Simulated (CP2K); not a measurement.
**MNDOD run of C7H13ClO2 (3-chloropropanoic acid 2-methylpropyl ester)**

Aim: the vertical electron affinity of C7H13ClO2 (3-chloropropanoic acid 2-methylpropyl ester) at MNDOD, from 2 runs. 

The calculation is run with CP2K 2026.2.

2 further runs of the same task are left out: 1 that didn't finish, 1 set aside as unsound or not needed.

### 1 The molecule

C7H13ClO2: 23 atoms, total charge 0, spin state singlet. SMILES: `CC(C)COC(=O)CCCl`. The coordinates come from a GFN2-xTB relaxation. This is one conformer, not always the lowest.

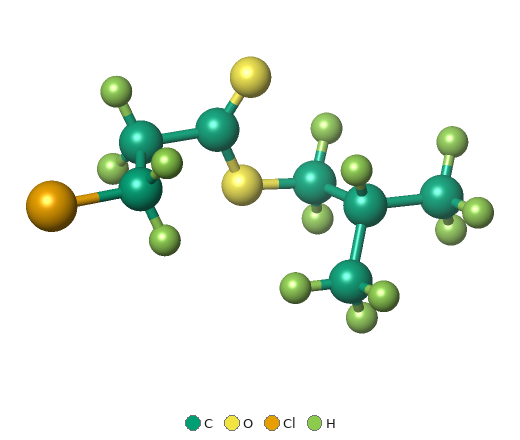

The structure, seen from a chosen angle (carbon teal, oxygen yellow, chlorine amber, hydrogen green).

### 2 Energy and forces at MNDOD

run.py reads:

```python
import numpy as np
from ase import Atoms
from ase.calculators.cp2k import CP2K

atoms = Atoms(['C', 'C', 'C', 'C', 'O', 'C', 'O', 'C', 'C', 'Cl', 'H', 'H', 'H', 'H', 'H', 'H', 'H', 'H', 'H', 'H', 'H', 'H', 'H'],
              positions=[(-0.514770, -1.757430, -1.046140),
                         (-0.029190, -0.396130, -1.536820),
                         (-0.126350, -0.297580, -3.056030),
                         (-0.849980, 0.727570, -0.896310),
                         (-0.727400, 0.732520, 0.527320),
                         (0.329990, 1.352400, 1.047080),
                         (1.169090, 1.927440, 0.408560),
                         (0.335530, 1.218390, 2.561040),
                         (0.875110, -0.156160, 2.934320),
                         (0.877590, -0.361590, 4.707410),
                         (0.122730, -2.548570, -1.432380),
                         (-1.533370, -1.938960, -1.382590),
                         (-0.499140, -1.800370, 0.040220),
                         (1.015080, -0.257520, -1.237050),
                         (0.254060, 0.658910, -3.405490),
                         (0.455980, -1.089400, -3.519790),
                         (-1.160860, -0.397580, -3.377980),
                         (-1.915190, 0.589810, -1.092760),
                         (-0.520050, 1.697490, -1.281760),
                         (-0.683020, 1.327930, 2.934230),
                         (0.971540, 1.997950, 2.980560),
                         (1.904540, -0.280760, 2.598620),
                         (0.248060, -0.948370, 2.525730)])
atoms.set_cell([13.8, 14.5, 18.2])
atoms.center()
template = """
&FORCE_EVAL
 METHOD QS
 &DFT
  CHARGE 0
  MULTIPLICITY 1
  &QS
   METHOD MNDOD
   EPS_DEFAULT 1.0E-10
   &SE
    &COULOMB
     CUTOFF [angstrom] 50
     RC_RANGE [angstrom] 0
    &END COULOMB
    &EXCHANGE
     CUTOFF [angstrom] 50
     RC_RANGE [angstrom] 0
    &END EXCHANGE
   &END SE
  &END QS
  &POISSON
   PERIODIC NONE
   POISSON_SOLVER ANALYTIC
  &END POISSON
  &SCF
   SCF_GUESS ATOMIC
   EPS_SCF 1.0E-06
   MAX_SCF 150
   ADDED_MOS 4
   &DIAGONALIZATION
    ALGORITHM STANDARD
   &END DIAGONALIZATION
   &MIXING
    METHOD DIRECT_P_MIXING
    ALPHA 0.4
   &END MIXING
  &END SCF
  &PRINT
   &MOMENTS
    PERIODIC F
    REFERENCE COM
    MAX_MOMENT 1
   &END MOMENTS
   &MO ON
    ENERGIES T
    OCCUPATION_NUMBERS T
    NDIGITS 6
    &EACH
     QS_SCF 0
    &END EACH
    ADD_LAST NUMERIC
   &END MO
   &HIRSHFELD OFF
   &END HIRSHFELD
  &END PRINT
 &END DFT
 &SUBSYS
 &END SUBSYS
&END FORCE_EVAL
"""
calculator = CP2K(command="cp2k.psmp -s", label="qs", inp=template, basis_set=None, basis_set_file=None, potential_file=None, pseudo_potential=None, xc=None, cutoff=None, max_scf=None, charge=None, uks=False,
            force_eval_method=None, print_level="LOW", poisson_solver=None, stress_tensor=False)
atoms.calc = calculator
print("E / eV:", round(atoms.get_potential_energy(), 6))
forces = atoms.get_forces()
print(np.array2string(forces, precision=5, suppress_small=True))
print("largest force / (eV/A): %.4f" % np.linalg.norm(forces, axis=1).max())
```

On the command line:

```bash
$ OMP_NUM_THREADS=1 python run.py
```

Standard output:

```text
E / eV: -1989.338866
[[ 0.23635  0.10278 -0.1294 ]
 [-0.43392 -0.28583 -0.18217]
 [ 0.1591  -0.03519  0.23364]
 [-0.13557 -0.0205   1.41675]
 [-1.15192 -0.22892 -2.21704]
 [-0.79728 -0.49188  3.11222]
 [ 2.40023  1.77002 -1.96093]
 [ 0.24022 -0.34054 -0.02366]
 [-0.01997  0.07245  0.95161]
 [ 0.03866 -0.09076  0.27195]
 [ 0.50421 -0.76295 -0.23685]
 [-0.86467 -0.36397 -0.1862 ]
 [ 0.02444 -0.34227  0.84605]
 [ 0.93982 -0.1286   0.01274]
 [ 0.3423   0.76068 -0.4223 ]
 [ 0.50967 -0.60722 -0.53286]
 [-0.81755 -0.05658 -0.4877 ]
 [-1.08149  0.06889 -0.25991]
 [-0.12526  0.91597 -0.72064]
 [-0.83253  0.37444  0.52114]
 [ 0.36792  0.7947   0.4993 ]
 [ 0.94606 -0.24423 -0.25446]
 [-0.44884 -0.86049 -0.25128]]
largest force / (eV/A): 3.5692
```

qs.out, shortened:

```text
CP2K| version string:                                       CP2K version 2026.2
[...]
 GLOBAL| Method name                                                        CP2K
[...]
 GLOBAL| Run type                                                   ENERGY_FORCE
[...]
 *** WARNING in qs_kind_types.F:2264 :: Information provided in the input ***
 *** file regarding BASIS for KIND <C> will be ignored!                   ***
 *** WARNING in qs_kind_types.F:2264 :: Information provided in the input ***
 *** file regarding BASIS for KIND <O> will be ignored!                   ***
 *** WARNING in qs_kind_types.F:2264 :: Information provided in the input ***
 *** file regarding BASIS for KIND <Cl> will be ignored!                  ***
 *** WARNING in qs_kind_types.F:2264 :: Information provided in the input ***
 *** file regarding BASIS for KIND <H> will be ignored!                   ***
[...]
                             - Atoms:                                         23
[...]
                             - Spherical basis functions:                     58
[...]
 Number of electrons:                                                         60
[...]
     1 P_Mix/Diag. 0.40E+00    0.0     0.85061627       -56.2449407214 -5.62E+01
[...]
    18 DIIS/Diag.  0.16E-06    0.0     0.00000021       -73.1068613404 -1.28E-12
  *** SCF run converged in    18 steps ***
  Core-core repulsion energy [eV]:                           7589.48885334012357
  Core Hamiltonian energy [eV]:                             -3142.24154841395648
  Two-electron integral energy [eV]:                       -12873.17234281379569
  Electronic energy [eV]:                                   -9578.82771982085251
  Total energy [eV]:                                        -1989.33886648073053
  Atomic reference energy [eV]:                              1984.98899269713888
  Heat of formation [kcal/mol]:                              -100.31048039682156
[...]
 SE_DIPOLE| Moment [Debye]          1.20898595       0.67074586       1.68252215
 SE_DIPOLE| Derivative [a.u.]       0.00000000       0.00000000       0.00000000
 ENERGY| Total FORCE_EVAL ( QS ) energy [hartree]            -73.106861340366208
[...]
```

It took 0.89 s on 1 thread of Arm Neoverse V1, shared host.

### 3 The doublet anion at the same level

calc.py reads:

```python
import numpy as np
from ase import Atoms
from ase.calculators.cp2k import CP2K

atoms = Atoms(['C', 'C', 'C', 'C', 'O', 'C', 'O', 'C', 'C', 'Cl', 'H', 'H', 'H', 'H', 'H', 'H', 'H', 'H', 'H', 'H', 'H', 'H', 'H'],
              positions=[(-0.514770, -1.757430, -1.046140),
                         (-0.029190, -0.396130, -1.536820),
                         (-0.126350, -0.297580, -3.056030),
                         (-0.849980, 0.727570, -0.896310),
                         (-0.727400, 0.732520, 0.527320),
                         (0.329990, 1.352400, 1.047080),
                         (1.169090, 1.927440, 0.408560),
                         (0.335530, 1.218390, 2.561040),
                         (0.875110, -0.156160, 2.934320),
                         (0.877590, -0.361590, 4.707410),
                         (0.122730, -2.548570, -1.432380),
                         (-1.533370, -1.938960, -1.382590),
                         (-0.499140, -1.800370, 0.040220),
                         (1.015080, -0.257520, -1.237050),
                         (0.254060, 0.658910, -3.405490),
                         (0.455980, -1.089400, -3.519790),
                         (-1.160860, -0.397580, -3.377980),
                         (-1.915190, 0.589810, -1.092760),
                         (-0.520050, 1.697490, -1.281760),
                         (-0.683020, 1.327930, 2.934230),
                         (0.971540, 1.997950, 2.980560),
                         (1.904540, -0.280760, 2.598620),
                         (0.248060, -0.948370, 2.525730)])
atoms.set_cell([13.8, 14.5, 18.2])
atoms.center()
cp2k_input = """
&FORCE_EVAL
  METHOD QUICKSTEP
  &DFT
    CHARGE -1
    MULTIPLICITY 2
    SPIN_POLARIZED T
    &QS
      METHOD MNDOD
      EPS_DEFAULT 1.0E-10
      &SE
        &COULOMB
          CUTOFF [angstrom] 50
          RC_RANGE [angstrom] 0
        &END COULOMB
        &EXCHANGE
          CUTOFF [angstrom] 50
          RC_RANGE [angstrom] 0
        &END EXCHANGE
      &END SE
    &END QS
    ! no periodic images
    &POISSON
      PERIODIC NONE
      POISSON_SOLVER ANALYTIC
    &END POISSON
    ! self-consistent field
    &SCF
      SCF_GUESS ATOMIC
      EPS_SCF 1.0E-06
      MAX_SCF 50
      &OT
        MINIMIZER DIIS
        PRECONDITIONER FULL_ALL
      &END OT
      &OUTER_SCF
        EPS_SCF 1.0E-06
        MAX_SCF 8
      &END OUTER_SCF
    &END SCF
    &PRINT
      &MOMENTS
        PERIODIC F
        REFERENCE COM
        MAX_MOMENT 1
      &END MOMENTS
      &MO_CUBES
        NLUMO 1
        NHOMO -1
        WRITE_CUBE F
      &END MO_CUBES
      &HIRSHFELD OFF
      &END HIRSHFELD
    &END PRINT
  &END DFT
  &SUBSYS
  &END SUBSYS
&END FORCE_EVAL
"""
cp2k = CP2K(command="cp2k.psmp -s", label="calc", inp=cp2k_input, basis_set=None, basis_set_file=None, potential_file=None, pseudo_potential=None, xc=None, cutoff=None, max_scf=None, charge=None, uks=False,
            force_eval_method=None, print_level="LOW", poisson_solver=None, stress_tensor=False)
atoms.calc = cp2k
e = atoms.get_potential_energy()
f = atoms.get_forces()
print(f"energy = {e:.6f} eV")
print("forces (eV/angstrom):")
for s, v in zip(atoms.get_chemical_symbols(), f):
    print(f"{s:2s} {v[0]:10.5f} {v[1]:10.5f} {v[2]:10.5f}")
```

On the command line:

```bash
$ OMP_NUM_THREADS=1 python calc.py
```

Standard output:

```text
energy = -1989.206776 eV
forces (eV/angstrom):
C     0.29539    0.29742   -0.08169
C    -0.45125   -0.35589   -0.36359
C     0.19823   -0.04811    0.40330
C     0.34480    0.30854    3.01406
O    -3.76575   -1.78236   -3.85320
C    -2.02867   -1.42478    6.95254
O     5.98576    4.09666   -4.51465
C     0.13280   -0.23292   -1.13395
C    -0.10753    0.40451    0.01866
Cl    0.10133   -0.35026    1.11885
H     0.51222   -0.84613   -0.26648
H    -0.89993   -0.40863   -0.21141
H     0.02071   -0.34523    0.81904
H     0.89569   -0.10310    0.04066
H     0.33629    0.75138   -0.45071
H     0.52036   -0.64004   -0.61544
H    -0.83782   -0.06513   -0.53852
H    -1.15370    0.00985   -0.39444
H    -0.12774    0.85054   -0.83873
H    -0.86577    0.30615    0.66810
H     0.38508    0.73830    0.53960
H     0.94283   -0.27332   -0.15806
H    -0.43334   -0.88744   -0.15394
```

calc.out, shortened:

```text
CP2K| version string:                                       CP2K version 2026.2
[...]
 GLOBAL| Method name                                                        CP2K
[...]
 GLOBAL| Run type                                                   ENERGY_FORCE
[...]
 *** WARNING in qs_kind_types.F:2264 :: Information provided in the input ***
 *** file regarding BASIS for KIND <C> will be ignored!                   ***
 *** WARNING in qs_kind_types.F:2264 :: Information provided in the input ***
 *** file regarding BASIS for KIND <O> will be ignored!                   ***
 *** WARNING in qs_kind_types.F:2264 :: Information provided in the input ***
 *** file regarding BASIS for KIND <Cl> will be ignored!                  ***
 *** WARNING in qs_kind_types.F:2264 :: Information provided in the input ***
 *** file regarding BASIS for KIND <H> will be ignored!                   ***
[...]
                             - Atoms:                                         23
[...]
                             - Spherical basis functions:                     58
[...]
 Number of electrons:                                                         31
[...]
     1 OT DIIS     0.15E+00    0.0     0.13464406       -58.2318197430 -5.82E+01
[...]
    44 OT DIIS     0.15E+00    0.0     0.00000048       -73.1020071087 -3.55E-09
  *** SCF run converged in    44 steps ***
  Core-core repulsion energy [eV]:                           7589.48885334012357
  Core Hamiltonian energy [eV]:                             -3179.73100767894130
  Two-electron integral energy [eV]:                       -12797.92924355979449
  Electronic energy [eV]:                                   -9578.69562945883990
  Total energy [eV]:                                        -1989.20677611871542
  Atomic reference energy [eV]:                              1984.98899269713888
  Heat of formation [kcal/mol]:                               -97.26440404409901
[...]
 SE_DIPOLE| Moment [Debye]          1.73563559       4.92573340       1.38101288
 SE_DIPOLE| Derivative [a.u.]       0.00000000       0.00000000       0.00000000
 *** WARNING in qs_scf_post_se.F:140 :: Printing of MO cube files not ***
 *** implemented for Semi-Empirical method.                           ***
 ENERGY| Total FORCE_EVAL ( QS ) energy [hartree]            -73.102007108904246
[...]
```

Run time: 2.7 s. Hardware: 1 thread of Arm Neoverse V1, shared host.

### 4 Summary of results

At MNDOD:

```
                                         quantity            value
                  singlet C7H13ClO2: total energy     -73.10686 Eh
                 singlet C7H13ClO2: dipole moment           2.18 D
                   singlet C7H13ClO2: HOMO energy        -11.03 eV
                   singlet C7H13ClO2: LUMO energy          0.74 eV
                 singlet C7H13ClO2: HOMO–LUMO gap         11.77 eV
             singlet C7H13ClO2: heat of formation  -100.3 kcal/mol
                      doublet anion: total energy     -73.10201 Eh
                 doublet anion: heat of formation   -97.3 kcal/mol
vertical electron affinity (to the doublet anion)        -0.132 eV
```

What this shows: The anion lies 0.13 eV (3.0 kcal/mol) above the neutral: the electron isn't bound at this level.
